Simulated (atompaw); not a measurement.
## Run report: Sb, pseudopotential generation

Antimony (Sb, Z = 51), core [Kr], reference valence 4d10 5s2 5p3, valence charge 15. Level asked for: PAW (atompaw) potential, PBEsol, scalar-relativistic, made with atompaw 4.2.0.5.

**Input**
```
Sb 51
GGA-PBESOL scalarrelativistic loggrid 1500 logderivrange -4 5 226
5 5 4 0 0 0
5 1 3
0 0 0
c
c
c
c
v
c
c
c
v
c
v
2
2.00 1.95 1.50 1.35
y
1
n
y
0.2
n
y
-1.95
n
custom polynom vanderbiltortho sinc
3 0.5 troulliermartins
2.00
0.90
2.00
2.00
2.00
1.20
```

The lines that ask for output files, and the closing END, are left off the end of the input.

Launched with:
```bash
atompaw < Sb.input > Sb.log
```

**Output**
```
 Completed calculations for Sb (AE)

 Exchange-correlation type: GGA, Perdew-Burke-Ernzerhof modified (PBEsol)

 Radial integration grid is logarithmic
 r0 =   1.7079462E-04 h =   8.7105254E-03   n =      1500 rmax =   8.0000000E+01

 Scalar relativistic calculation

 AEatom converged in  31 iterations
   nz     =  51.00
   delta  =       1.138352783148E-15

 All Electron Orbital energies:
  n  l      occupancy      energy
  1  0      2.0000000E+00 -2.2262853E+03
  2  0      2.0000000E+00 -3.3879369E+02
  3  0      2.0000000E+00 -6.6402792E+01
  4  0      2.0000000E+00 -1.0923289E+01
  5  0      2.0000000E+00 -9.4639301E-01
  2  1      6.0000000E+00 -3.0420032E+02
  3  1      6.0000000E+00 -5.5128140E+01
  4  1      6.0000000E+00 -7.4696104E+00
  5  1      3.0000000E+00 -3.5605914E-01
  3  2      1.0000000E+01 -3.7912157E+01
  4  2      1.0000000E+01 -2.4585296E+00

 Total energy
   Total                    :   -12957.25653790756587

 ---
 Completed calculations for Sb (SC)

 Exchange-correlation type: GGA, Perdew-Burke-Ernzerhof modified (PBEsol)

 Radial integration grid is logarithmic
 r0 =   1.7079462E-04 h =   8.7105254E-03   n =      1500 rmax =   8.0000000E+01

 Scalar relativistic calculation

 SCatom converged in   2 iterations
   nz     =  51.00
   delta  =       5.941849622837E-17

 Valence Electron Orbital energies:
  n  l      occupancy      energy
   5  0      2.0000000E+00 -9.4639301E-01
   5  1      3.0000000E+00 -3.5605914E-01
   4  2      1.0000000E+01 -2.4585295E+00

 Total energy
   Total                    :   -12957.25653789529133
   Valence                  :     -469.86132558880837

 PAW parameters:
       lmax =            2
         rc =    2.0085066673786489
        irc =         1077
   rc_shape =    1.9566966462040418
    rc_vloc =    1.5066909725558342
    rc_core =    1.3571366042975688
   Vloc: Norm-conserving Troullier-Martins with l= 3;e=   5.0000E-01
   Projector type: polynomial pseudization + Vanderbilt ortho.
   Sinc^2 compensation charge shape zeroed at   1.9567E+00

 Number of basis functions     6
 No.   n  nodes  l      Energy         Cp coeff         Occ
  1    5    4    0   -0.9463930E+00  0.8382820E+00  0.2000000E+01
  2  999    5    0    0.1000000E+01  0.5823675E-01  0.0000000E+00
  3    5    3    1   -0.3560591E+00  0.9174859E+03  0.3000000E+01
  4  999    4    1    0.2000000E+00  0.2409794E+03  0.0000000E+00
  5    4    1    2   -0.2458530E+01 -0.1920629E+01  0.1000000E+02
  6  999    2    2   -0.1950000E+01  0.2087869E-01  0.0000000E+00

 Eigenvalues of overlap operator (in the basis of projectors):
    1       -4.71328112E-01
    2       -8.89527050E-02
    3        2.08114720E+00
    4        7.05415893E+00
    5        8.92059448E+01
    6        6.68286627E+04

The overlap operator has at least one negative eigenvalue!
It might be not positive definite...
Program is stopping.
This probably means that your projectors are too similar
or that your PAW basis is incomplete.
Advice: try to change your input parameters (f.i. : reference energies).
```

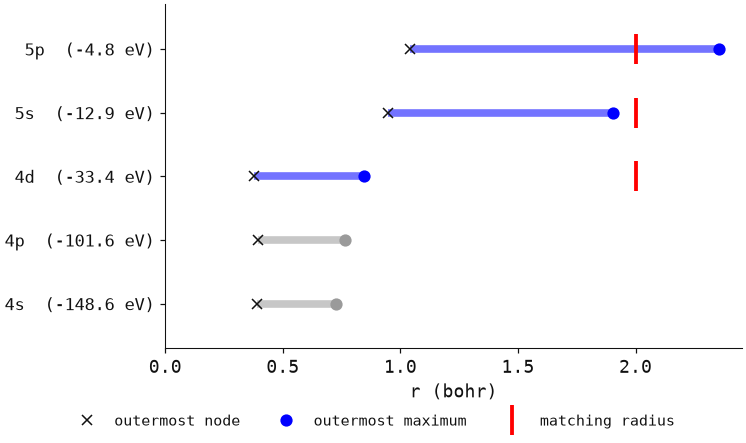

Figure 1. Outer shells of the all-electron reference atom: each bar runs from the outermost node (or the nucleus) to the outermost maximum of u(r); the tick is the radius chosen for the pseudo-wave. Shells without a tick have no pseudo-wave of their own. Levels, nodes and maxima are from ld1.x, scalar-relativistic.

- Radii against the shells: 4d: 2.00 bohr, outside the maximum; 5s: 2.00 bohr, outside the maximum; 5p: 2.00 bohr, between node and maximum.

**What the run reported**

- outcome: ended with an error
- hardware: 1 CPU thread, shared host
- wall time: 4.3 s

**What went wrong**

The generator stopped with the message “atompaw: The overlap operator has at least one negative eigenvalue!”. In words: the overlap operator built from these waves and projectors is not positive definite.
